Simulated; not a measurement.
# Band structure of 1T-PbCl₂ bilayer

1T-PbCl₂ bilayer, with a = 4.341 Å in the plane. These bands were computed with PBE (a plane-wave cutoff of 420 eV and 18 × 18 × 1 k-points). Zero is the top of the valence band.

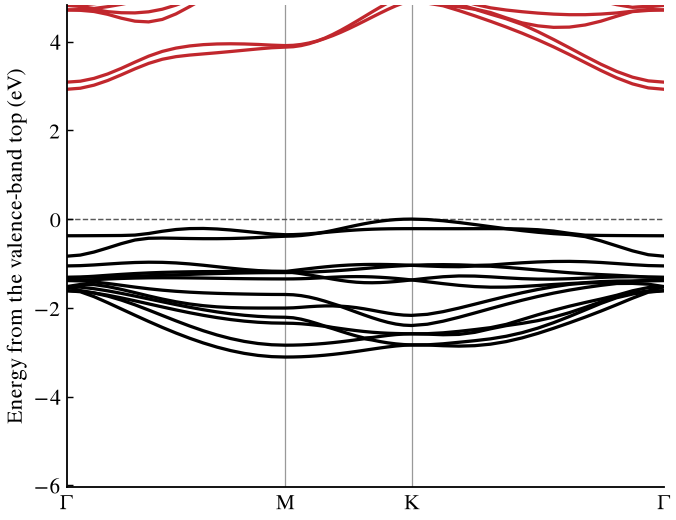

Along this path the valence-band top lies at K and the conduction-band bottom at Γ. That makes an indirect gap of 2.93 eV. Vertical transitions start at 3.30 eV, at Γ. The uppermost set of filled bands, 12 in number, spans 3.1 eV on these lines. PBE as a rule gives too small a gap, so the measured one is probably larger. Spin–orbit coupling is left out.

| point | highest filled (eV) | lowest empty (eV) | difference (eV) |
| --- | --- | --- | --- |
| Γ | −0.38 | 2.93 | 3.30 |
| M | −0.35 | 3.88 | 4.23 |
| K | 0.00 | 4.91 | 4.91 |

Some of these levels lie outside the frame of the plot.

The run (SCF, bands and DOS, PBE-D3(BJ), PbCl2, 6 atoms, k-mesh 18×18×1, cutoff 420 eV) took 93 s on 2 threads of Arm Neoverse N1, shared host.
